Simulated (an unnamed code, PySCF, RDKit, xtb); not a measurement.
# AuCCl3: from the formula to a structure

Only the formula AuCCl3 is given. Aim: find the structure of lowest free energy at 400 K, then its properties.

The funnel: GFN2-xTB relaxations, single points with a density functional, relaxations at r2SCAN-D4/def2-SVP, harmonic vibrations, and a last energy at a higher level. All values are calculated.

3 further runs of the same task are left out: 3 set aside as unsound or not needed.

### Step 1. Drawing up candidates

All bonding patterns within simple valence rules are listed by program: one Lewis structure each, at most two rings and one unusual centre or charged pair. O–O, O–halogen and N–halogen bonds and N–N–N chains are not drawn. That gives 2 candidates.

```
label               SMILES     spin
 c204  [Cl][Au-][C+](Cl)Cl  singlet
 c569    Cl[C](Cl)(Cl)[Au]  singlet
```

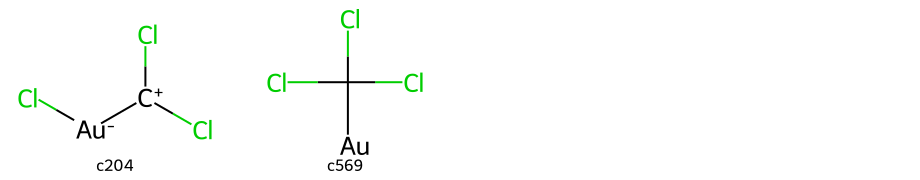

Structural formulas of the candidates.

Candidates are built by distance geometry, with a force field where one applies, in up to four conformers (letters a to d). 16 starts with atoms placed at random are added, to find patterns that the rules miss.

### Step 2. Cheap relaxation of all starts

All 18 starts are relaxed the same way. One of them, c534 (atoms placed at random), in full:

Contents of start.xyz:

```xyz
5
c534
C     -0.518710    -0.788000    -1.115990
Au     1.375230    -1.097530     0.382550
Cl    -0.963180     1.522990     0.497910
Cl     1.009130     1.044030    -0.982330
Cl    -0.925860    -0.388340     0.445140
```

Launch:

```bash
$ xtb start.xyz --gfn 2 --opt
```

Output, shortened:

```text
* xtb version 6.7.1
[...]
          :  # basis functions                  44          :
[...]
          :  # electrons                        36          :
[...]
          :  Hamiltonian                  GFN2-xTB          :
[...]
          :  net charge                          0          :
          :  unpaired electrons                  0          :
[...]
   *** convergence criteria satisfied after 18 iterations ***
[...]
   *** GEOMETRY OPTIMIZATION CONVERGED AFTER 29 ITERATIONS ***
[...]
   *** convergence criteria satisfied after 3 iterations ***
[...]
         ::                     SUMMARY                     ::
         :::::::::::::::::::::::::::::::::::::::::::::::::::::
         :: total energy             -19.554712598533 Eh    ::
         :: gradient norm              0.000408670593 Eh/a0 ::
         :: HOMO-LUMO gap              1.436732236190 eV    ::
         ::.................................................::
         :: SCC energy               -19.578695718477 Eh    ::
         :: -> isotropic ES            0.034185102000 Eh    ::
         :: -> anisotropic ES         -0.003757273411 Eh    ::
         :: -> anisotropic XC         -0.002024132095 Eh    ::
         :: -> dispersion             -0.005995105331 Eh    ::
         :: repulsion energy           0.023983119944 Eh    ::
         :: add. restraining           0.000000000000 Eh    ::
         :: total charge              -0.000000000000 e     ::
         :::::::::::::::::::::::::::::::::::::::::::::::::::::
[...]
        18        2.0000           -0.3850263             -10.4771 (HOMO)
        19                         -0.3322274              -9.0404 (LUMO)
[...]
     #   Z          covCN         q      C6AA      α(0)
     1   6 C        2.744     0.006    27.872     8.644
     2  79 Au       1.094     0.293   271.003    31.537
     3  17 Cl       0.801    -0.399   112.029    16.191
     4  17 Cl       1.185    -0.075   101.509    15.414
     5  17 Cl       2.000     0.175    94.123    14.843
[...]
     #   Z sym  total        # sym  WBO       # sym  WBO       # sym  WBO
 ---------------------------------------------------------------------------
     1   6 C    3.697 --     5 Cl   1.320     4 Cl   1.057     2 Au   0.911
                             3 Cl   0.409
     2  79 Au   1.037 --     1 C    0.911
     3  17 Cl   0.859 --     1 C    0.409     5 Cl   0.324
     4  17 Cl   1.282 --     1 C    1.057     5 Cl   0.103
     5  17 Cl   1.794 --     1 C    1.320     3 Cl   0.324     4 Cl   0.103
 ---------------------------------------------------------------------------
[...]
molecular dipole:
                 x           y           z       tot (Debye)
 q only:        1.661      -2.024      -0.318
   full:        0.905      -1.889      -0.430       5.436
molecular quadrupole (traceless):
[...]
          | TOTAL ENERGY              -19.554712598533 Eh   |
          | GRADIENT NORM               0.000408670593 Eh/α |
          | HOMO-LUMO GAP               1.436732236190 eV   |
           -------------------------------------------------
[...]
```

### Step 3. Distinct minima at GFN2-xTB

18 of the 18 relaxations converged; 12 ended on a minimum already found. 6 distinct structures remain:

```csv
label,start,SMILES after,spin,energy (kcal/mol),note
c569a,drawn,Cl[C](Cl)(Cl)[Au],singlet,0.0,
c511,random and drawn,[Cl][Au][C]([Cl])[Cl] ‡,singlet,3.8,
c299,random,[Cl]1[C]2[Cl][Au]1[Cl]2 ‡,singlet,14.3,
c674,random,[Cl][C][Cl][Au][Cl] ‡,singlet,21.4,
c534,random,[Cl].[Cl][C]([Cl])[Au] ‡,singlet,41.8,loosely bound
c610,random,[Cl][Cl][C][Au][Cl] ‡,singlet,60.3,
```

‡ marks the bonded skeleton alone, with all bonds drawn single: no Lewis structure was assigned that passes a check against the bond lengths.

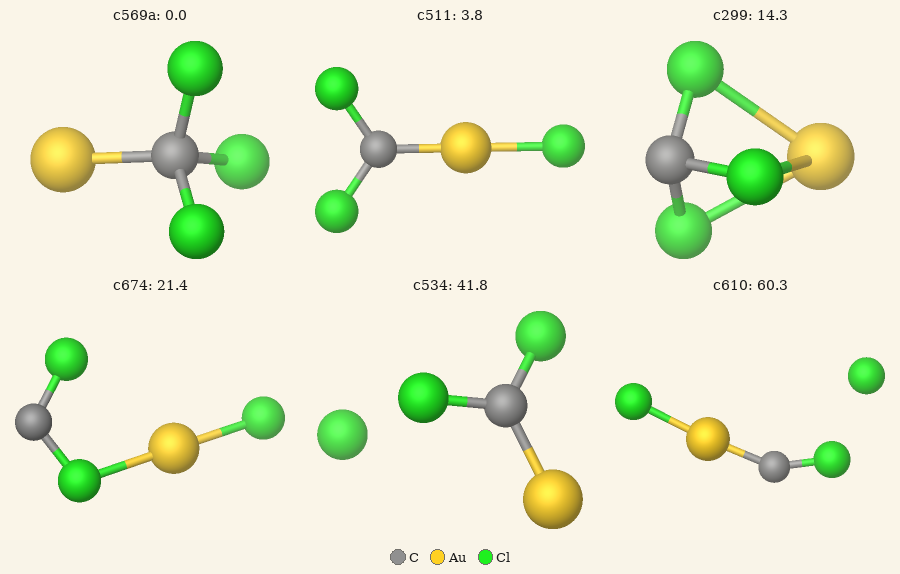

The 6 lowest minima that did not fall apart, with their GFN2-xTB energies in kcal/mol.

### Step 4. Second filter: single points

A choice of the minima (the low ones first, few conformers of a pattern, up to a cap) and the lowest that fell apart get a single point at r2SCAN-D4/def2-SVP on the tight-binding geometry. The lowest singlets are also tried as triplets at the same geometry (label ending in t). The first, c569a:

Contents of input.yaml:

```yaml
crystal:
  periodic: [false, false, false]
  atoms:
    - {symbol: C, position_ang: [-1.943726, 1.085599, -1.149005]}
    - {symbol: Au, position_ang: [-3.880328, 0.353984, -1.064162]}
    - {symbol: Cl, position_ang: [-1.732754, 2.540346, -0.135961]}
    - {symbol: Cl, position_ang: [-0.746254, -0.111780, -0.584936]}
    - {symbol: Cl, position_ang: [-1.472286, 1.542061, -2.807879]}
basis:
  gaussian:
    orbitals: def2-SVP
hamiltonian:
  xc: {name: r2SCAN}
  dispersion: d4
scf:
  lower_state_search: "off"
```

Launch:

```bash
$ dft run input.yaml --threads 1 --pin off --max-ram 2610MiB --events-out events.jsonl --progress --plain --runs-dir runs
```

Output, shortened:

```text
Warning: RAYON_NUM_THREADS=1 ignored (pool sized by the plan → 1); use --threads N
Functional definition: r2SCAN
  name "r2SCAN"
[...]
1063 factors; their error is unknown
[...]
mean field -42283.74672970 eV, -1553.8990313634 hartree, gradient 4.7e-6 eV, S^2 0.000000; 0 other end points of the search recorded, 0 dependent functions left out
reference -42283.74673961 eV, -1553.8990317277 hartree; 38, 38 occupied and 62, 62 virtual orbitals, 1063 factors
Total energy: -42283.79919054 eV, -1553.9009592637 hartree
Checks for a lower state left out: stability, starts, cluster_reference, orbital_swaps, neighbouring_geometries, increment
```

Wall time 5.7 s (1 thread of Intel Xeon at 2.50GHz (Skylake/Cascade Lake), shared host).

Relative energies in kcal/mol, each column from its lowest structure that stays in one piece:

| label | SMILES | spin | GFN2-xTB | r2SCAN-D4/def2-SVP |
| --- | --- | --- | --- | --- |
| c511 | [Cl][Au][C]([Cl])[Cl] ‡ | singlet | 3.8 | 0.0 |
| c569a | Cl[C](Cl)(Cl)[Au] | singlet | 0.0 | 20.3 |
| c511t | [Cl][Au][C]([Cl])[Cl] ‡ | triplet | – | 51.2 |
| c674 | [Cl][C][Cl][Au][Cl] ‡ | singlet | 21.4 | 55.0 |
| c569at | Cl[C](Cl)(Cl)[Au] | triplet | – | 68.8 |
| c674t | [Cl][C][Cl][Au][Cl] ‡ | triplet | – | 74.2 |
| c299 | [Cl]1[C]2[Cl][Au]1[Cl]2 ‡ | singlet | 14.3 | 75.6 |

‡ marks the bonded skeleton alone, with all bonds drawn single: no Lewis structure was assigned that passes a check against the bond lengths.

### Step 5. Third filter: density-functional geometries

3 candidates are relaxed at r2SCAN-D4/def2-SVP (chosen among the lowest in one piece, with other spins of them); 1 did not finish. The first, c511:

Contents of input.yaml:

```yaml
crystal:
  periodic: [false, false, false]
  atoms:
    - {symbol: C, position_ang: [0.136871, 0.728584, 0.150947]}
    - {symbol: Au, position_ang: [-0.460663, -1.139175, 0.072261]}
    - {symbol: Cl, position_ang: [-1.127705, -3.227132, -0.014662]}
    - {symbol: Cl, position_ang: [1.185384, 1.428869, -0.962647]}
    - {symbol: Cl, position_ang: [-0.339426, 1.818153, 1.342261]}
basis:
  gaussian:
    orbitals: def2-SVP
hamiltonian:
  xc: r2scan
  dispersion: d4
scf:
  lower_state_search: "off"
relax:
  f_tol: 0.003
```

Launch:

```bash
$ dft run input.yaml --threads 1 --pin off --max-ram 2610MiB --events-out events.jsonl --progress --plain --runs-dir runs
```

Output, shortened:

```text
Warning: RAYON_NUM_THREADS=1 ignored (pool sized by the plan → 1); use --threads N
[...]
Functional definition: r2SCAN
  name "r2SCAN"
[...]
1063 factors; their error is unknown
[...]
mean field -42284.63373447 eV, -1553.9316281876 hartree, gradient 3.9e-6 eV, S^2 0.000000; 0 other end points of the search recorded, 0 dependent functions left out
[...]
reference -42284.63374519 eV, -1553.9316285816 hartree; 38, 38 occupied and 62, 62 virtual orbitals, 1063 factors
relax step   1: F+E_penalty+E_count = -42284.67954255 eV  Δ(F+E_penalty+E_count) = +0.000e0 eV  max|allowed force component| = 1.856e0 eV/Å  Δτ_max = 0.0000 Å  (17 SCF iters, accepted)
[...]
relax step   4: F+E_penalty+E_count = -42284.75953671 eV  Δ(F+E_penalty+E_count) = -1.018e-3 eV  max|allowed force component| = 1.933e-2 eV/Å  Δτ_max = 0.0069 Å  (22 SCF iters, accepted)
[...]
relax step   5: F+E_penalty+E_count = -42284.75958048 eV  Δ(F+E_penalty+E_count) = -4.378e-5 eV  max|allowed force component| = 1.103e-3 eV/Å  Δτ_max = 0.0019 Å  (15 SCF iters, accepted)
Total energy: -42284.75959120 eV, -1553.9362533373 hartree
Atom 0 at     0.134363     0.721061     0.151266 Å, force    -0.000538    -0.000252     0.000115 eV/Å
Atom 1 at    -0.448630    -1.102802     0.074324 Å, force     0.000138    -0.000463     0.000082 eV/Å
Atom 2 at    -1.137971    -3.259587    -0.016419 Å, force    -0.000398    -0.001103    -0.000168 eV/Å
Atom 3 at     1.199707     1.426801    -0.984199 Å, force     0.000455     0.000801    -0.000146 eV/Å
Atom 4 at    -0.353008     1.823826     1.363188 Å, force     0.000342     0.001018     0.000117 eV/Å
Dipole moment:     0.325961     1.019800     0.042973 e Å
Checks for a lower state left out: stability, starts, cluster_reference, orbital_swaps, neighbouring_geometries, increment
```

Wall time 36 s (1 thread of Intel Xeon at 2.50GHz (Skylake/Cascade Lake), shared host).

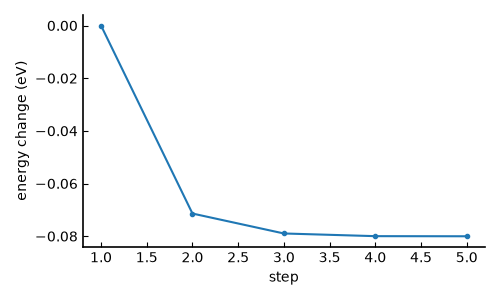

Energy along the run, all evaluated steps.

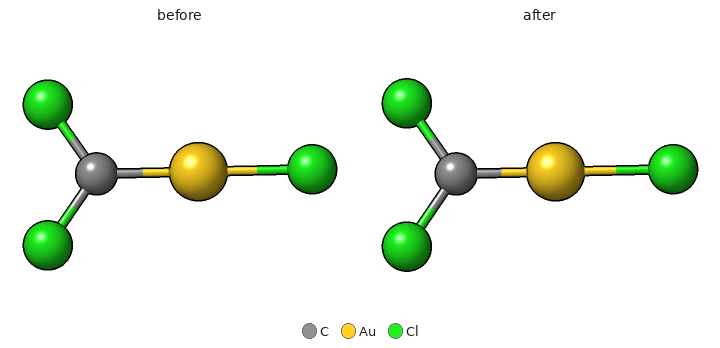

Before and after, at one scale.

After the run. Bond lengths: C1–Au2 1.916 Å, Au2–Cl3 2.266 Å, C1–Cl4 1.709 Å, C1–Cl5 1.709 Å. Angles: C1–Au2–Cl3 180.0°, Au2–C1–Cl4 123.8°, Au2–C1–Cl5 123.8°, Cl4–C1–Cl5 112.5°.

### Step 6. After refinement

```
label     spin  r2SCAN-D4/def2-SVP (kcal/mol)  r2SCAN-D4/def2-SVP, relaxed (kcal/mol)  time
 c511  singlet                            0.0                                     0.0  36 s
c569a  singlet                           20.3                                    19.9  36 s
```

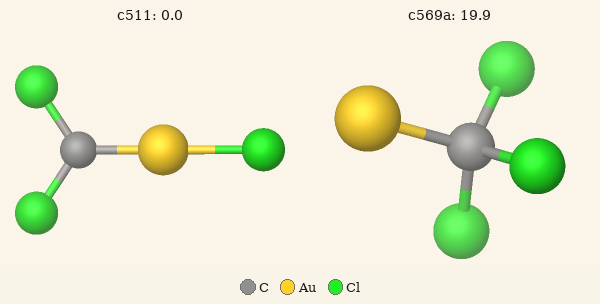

The relaxed structures, with energies at r2SCAN-D4/def2-SVP in kcal/mol.

### Step 7. Vibrations and thermal terms

The lowest few in one piece go on as finalists. Harmonic vibrations at r2SCAN-D4/def2-SVP test each finalist and give the zero-point energy and the thermal terms. The first, c511:

Contents of input.yaml:

```yaml
crystal:
  periodic: [false, false, false]
  atoms:
    - symbol: C
      position_ang: [0.134363, 0.721061, 0.151266]
    - symbol: Au
      position_ang: [-0.448630, -1.102802, 0.074324]
    - symbol: Cl
      position_ang: [-1.137971, -3.259587, -0.016419]
    - symbol: Cl
      position_ang: [1.199707, 1.426801, -0.984199]
    - symbol: Cl
      position_ang: [-0.353008, 1.823826, 1.363188]
basis:
  gaussian:
    orbitals: def2-SVP
hamiltonian:
  xc: {name: r2SCAN}
  dispersion: d4
scf:
  lower_state_search: "off"
phonons: {}
```

Launch:

```bash
$ dft run input.yaml --threads 1 --pin off --max-ram 2610MiB --events-out events.jsonl --progress --plain --runs-dir runs
```

Output, shortened:

```text
Warning: RAYON_NUM_THREADS=1 ignored (pool sized by the plan → 1); use --threads N
Functional definition: r2SCAN
  name "r2SCAN"
[...]
1063 factors; their error is unknown
[...]
mean field -42284.71395893 eV, -1553.9345763823 hartree, gradient 9.2e-6 eV, S^2 0.000000; 0 other end points of the search recorded, 0 dependent functions left out
[...]
reference -42284.71396966 eV, -1553.9345767763 hartree; 38, 38 occupied and 62, 62 virtual orbitals, 1063 factors
[...]
1063 factors; their error is unknown
mean field -42284.71390740 eV, -1553.9345744883 hartree, gradient 2.7e-6 eV, S^2 0.000000; 0 other end points of the search recorded, 0 dependent functions left out
[...]
reference -42284.71391812 eV, -1553.9345748823 hartree; 38, 38 occupied and 62, 62 virtual orbitals, 1063 factors
[...]
1063 factors; their error is unknown
[...]
mean field -42284.71391473 eV, -1553.9345747579 hartree, gradient 2.8e-6 eV, S^2 0.000000; 0 other end points of the search recorded, 0 dependent functions left out
[...]
reference -42284.71392545 eV, -1553.9345751518 hartree; 38, 38 occupied and 62, 62 virtual orbitals, 1063 factors
Total energy: -42284.75959120 eV, -1553.9362533373 hartree
Atom 0 at     0.134363     0.721061     0.151266 Å, force    -0.000546    -0.000260     0.000113 eV/Å
Atom 1 at    -0.448630    -1.102802     0.074324 Å, force     0.000143    -0.000474     0.000078 eV/Å
Atom 2 at    -1.137971    -3.259587    -0.016419 Å, force    -0.000398    -0.001093    -0.000165 eV/Å
Atom 3 at     1.199707     1.426801    -0.984199 Å, force     0.000458     0.000805    -0.000145 eV/Å
Atom 4 at    -0.353008     1.823826     1.363188 Å, force     0.000344     0.001022     0.000119 eV/Å
Dipole moment:     0.325961     1.019801     0.042973 e Å
Vibrations: 62.91 76.33 218.07 219.06 370.54 410.88 466.57 840.98 933.89 cm⁻¹, zero-point energy 0.223124 eV
Checks for a lower state left out: stability, starts, cluster_reference, orbital_swaps, neighbouring_geometries, increment
```

Wall time 3.6 min (1 thread of Intel Xeon at 2.50GHz (Skylake/Cascade Lake), shared host).

### Step 8. Zero-point energy and free-energy terms

At 400 K and 1 atm, ideal gas, rigid rotor and harmonic oscillator:

```csv
label,SMILES,spin,point group,lowest mode (cm⁻¹),zero-point (kcal/mol),G − E (kcal/mol)
c511,[Cl][Au][C]([Cl])[Cl] ‡,singlet,C2v,63,5.1,-25.3
c569a,Cl[C](Cl)(Cl)[Au],singlet,C3v,155,5.2,-24.0
```

‡ marks the bonded skeleton alone, with all bonds drawn single: no Lewis structure was assigned that passes a check against the bond lengths.

### Step 9. The final energy

Each finalist gets a single point at CCSD(T)/def2-SVP + MP2/def2-TZVPP - MP2/def2-SVP.

c511, CCSD(T)/def2-SVP:

Contents of input.yaml:

```yaml
crystal:
  periodic: [false, false, false]
  atoms:
    - {symbol: C, position_ang: [0.134363, 0.721061, 0.151266]}
    - {symbol: Au, position_ang: [-0.448630, -1.102802, 0.074324]}
    - {symbol: Cl, position_ang: [-1.137971, -3.259587, -0.016419]}
    - {symbol: Cl, position_ang: [1.199707, 1.426801, -0.984199]}
    - {symbol: Cl, position_ang: [-0.353008, 1.823826, 1.363188]}
basis:
  gaussian: {orbitals: def2-SVP}
correlation: {method: ccsd_t, frozen_orbitals: {Cl: 5, Au: 0, C: 1}}
```

Launch:

```bash
$ dft run input.yaml --threads 1 --pin off --max-ram 2610MiB --events-out events.jsonl --progress --plain --runs-dir runs
```

Output, shortened:

```text
Warning: RAYON_NUM_THREADS=1 ignored (pool sized by the plan → 1); use --threads N
Functional definition: HF
  name "HF"
[...]
950 factors; integrals over basis functions are off by at most 1.1e-3 eV
[...]
mean field -42195.24150429 eV, -1550.6465243207 hartree, gradient 1.6e-6 eV, S^2 0.000000; 1 other end points of the search recorded, 0 dependent functions left out
16 core orbitals not correlated: weight in the atoms' cores, before any rotation towards them, 1.000 or more for the frozen orbitals, at most 0.000 for the correlated occupied ones
reference -42195.24150429 eV, -1550.6465243207 hartree; 22, 22 occupied and 62, 62 virtual orbitals, 950 factors
second order -25.02939475 eV of doubles, -0.00000000 eV of singles
cycle   1  -23.95321712 eV  change     1.1e0 eV  update   1.9e-1
[...]
cycle  13  -25.00311832 eV  change   -3.8e-5 eV  update   1.4e-5
perturbative correction -0.86114215 eV, -0.0316463902 hartree
Total energy: -42221.10576476 eV, -1551.5970183614 hartree
```

It took 41 s on 1 thread of Intel Xeon at 2.50GHz (Skylake/Cascade Lake), shared host.

### Step 10. c511 at MP2/def2-TZVPP

Changes to input.yaml since step 9:

```diff
@@ -9,3 +9,3 @@
 basis:
-  gaussian: {orbitals: def2-SVP}
-correlation: {method: ccsd_t, frozen_orbitals: {Cl: 5, Au: 0, C: 1}}
+  gaussian: {orbitals: def2-TZVPP}
+correlation: {method: mp2, frozen_orbitals: {Cl: 5, Au: 0, C: 1}}
```

Launch:

```bash
$ dft run input.yaml --threads 1 --pin off --max-ram 2610MiB --events-out events.jsonl --progress --plain --runs-dir runs
```

Output:

```text
Warning: RAYON_NUM_THREADS=1 ignored (pool sized by the plan → 1); use --threads N
Functional definition: HF
  name "HF"
  exchange = exact_x
  correlation = 0
1355 factors; integrals over basis functions are off by at most 6.4e-4 eV
mean field evaluation 1: about -42205.6166 eV, gradient 3.5e1 eV
mean field evaluation 2: about -42206.1197 eV, gradient 3.5e1 eV
mean field evaluation 4: about -42209.7254 eV, gradient 4.6e0 eV
mean field evaluation 8: about -42209.8396 eV, gradient 8.1e-1 eV
mean field evaluation 16: about -42209.8437 eV, gradient 2.4e-6 eV
mean field -42209.84374599 eV, -1551.1831468053 hartree, gradient 2.3e-6 eV, S^2 0.000000; 0 other end points of the search recorded, 0 dependent functions left out
16 core orbitals not correlated: weight in the atoms' cores, before any rotation towards them, 1.000 or more for the frozen orbitals, at most 0.000 for the correlated occupied ones
reference -42209.84374599 eV, -1551.1831468053 hartree; 22, 22 occupied and 175, 175 virtual orbitals, 1355 factors
second order -37.31053621 eV of doubles, -0.00000000 eV of singles
Total energy: -42247.15428219 eV, -1552.5542837209 hartree
```

Wall time 19 s (1 thread of Intel Xeon at 2.50GHz (Skylake/Cascade Lake), shared host).

### Step 11. c569a at CCSD(T)/def2-SVP

Contents of input.yaml:

```yaml
crystal:
  periodic: [false, false, false]
  atoms:
    - {symbol: C, position_ang: [-1.918407, 1.095925, -1.150029]}
    - {symbol: Au, position_ang: [-3.786365, 0.388407, -1.067807]}
    - {symbol: Cl, position_ang: [-1.779206, 2.546418, -0.116243]}
    - {symbol: Cl, position_ang: [-0.777233, -0.151729, -0.572895]}
    - {symbol: Cl, position_ang: [-1.514137, 1.531190, -2.834969]}
basis:
  gaussian: {orbitals: def2-SVP}
correlation: {method: ccsd_t, frozen_orbitals: {Cl: 5, Au: 0, C: 1}}
```

Launch:

```bash
$ dft run input.yaml --threads 1 --pin off --max-ram 2610MiB --events-out events.jsonl --progress --plain --runs-dir runs
```

Output, shortened:

```text
Warning: RAYON_NUM_THREADS=1 ignored (pool sized by the plan → 1); use --threads N
Functional definition: HF
  name "HF"
[...]
956 factors; integrals over basis functions are off by at most 1.1e-3 eV
[...]
mean field -42194.68681043 eV, -1550.6261396973 hartree, gradient 5.3e-6 eV, S^2 0.000000; 0 other end points of the search recorded, 0 dependent functions left out
16 core orbitals not correlated: weight in the atoms' cores, before any rotation towards them, 1.000 or more for the frozen orbitals, at most 0.000 for the correlated occupied ones
reference -42194.68681043 eV, -1550.6261396973 hartree; 22, 22 occupied and 62, 62 virtual orbitals, 956 factors
second order -24.85303229 eV of doubles, -0.00000000 eV of singles
cycle   1  -23.97434701 eV  change    8.8e-1 eV  update   1.7e-1
[...]
cycle  13  -24.97963907 eV  change    1.7e-6 eV  update   5.0e-6
perturbative correction -0.77091073 eV, -0.0283304467 hartree
Total energy: -42220.43736023 eV, -1551.5724549481 hartree
```

It took 41 s on 1 thread of Intel Xeon at 2.50GHz (Skylake/Cascade Lake), shared host.

### Step 12. The ranking

Energies in kcal/mol from c511; G adds the thermal terms to the CCSD(T)/def2-SVP + MP2/def2-TZVPP - MP2/def2-SVP energy. The columns left of the relaxed level are at the tight-binding geometries.

```
label                   SMILES     spin  GFN2-xTB  r2SCAN-D4/def2-SVP  r2SCAN-D4/def2-SVP, relaxed  HF/def2-SVP  MP2/def2-SVP  CCSD(T)/def2-SVP + MP2/def2-TZVPP - MP2/def2-SVP     G  share at equilibrium     T1
 c511  [Cl][Au][C]([Cl])[Cl] ‡  singlet       0.0                 0.0                          0.0          0.0           0.0                                               0.0   0.0               100.0 %  0.024
c569a        Cl[C](Cl)(Cl)[Au]  singlet      -3.8                20.3                         19.9         12.8          16.9                                              18.9  20.2               < 0.1 %  0.029
```

‡ marks the bonded skeleton alone, with all bonds drawn single: no Lewis structure was assigned that passes a check against the bond lengths.

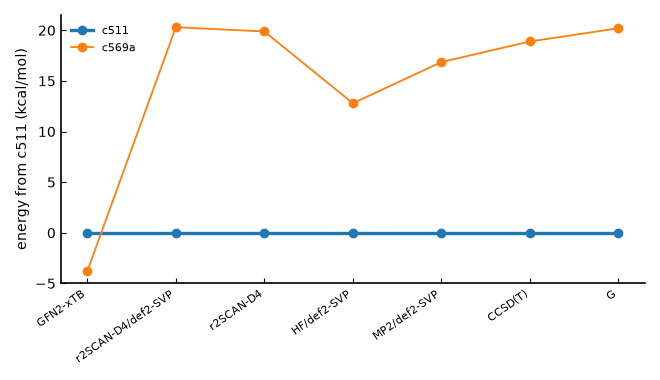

The finalists at each level, measured from c511.

Lowest found: c511, `[Cl][Au][C]([Cl])[Cl]` ‡, a singlet of point group C2v. Bond lengths: C1–Au2 1.916 Å, Au2–Cl3 2.266 Å, C1–Cl4 1.709 Å, C1–Cl5 1.709 Å. Angles: C1–Au2–Cl3 180.0°, Au2–C1–Cl4 123.8°, Au2–C1–Cl5 123.8°, Cl4–C1–Cl5 112.5°.

```xyz
5

C     0.1344    0.7211    0.1513
Au   -0.4486   -1.1028    0.0743
Cl   -1.1380   -3.2596   -0.0164
Cl    1.1997    1.4268   -0.9842
Cl   -0.3530    1.8238    1.3632
```

‡ marks the bonded skeleton alone, with all bonds drawn single: no Lewis structure was assigned that passes a check against the bond lengths.

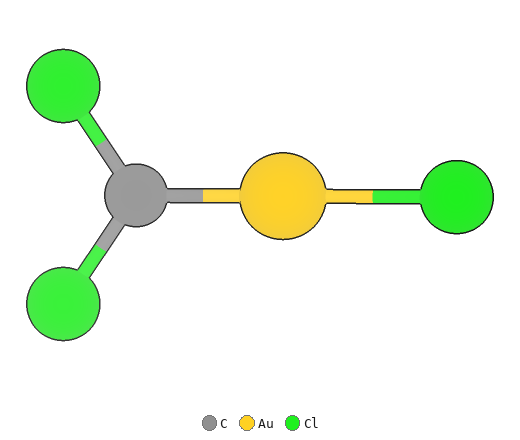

The lowest structure found, seen from a chosen angle (carbon grey, gold amber, chlorine green).

[end of part 1 of 2]
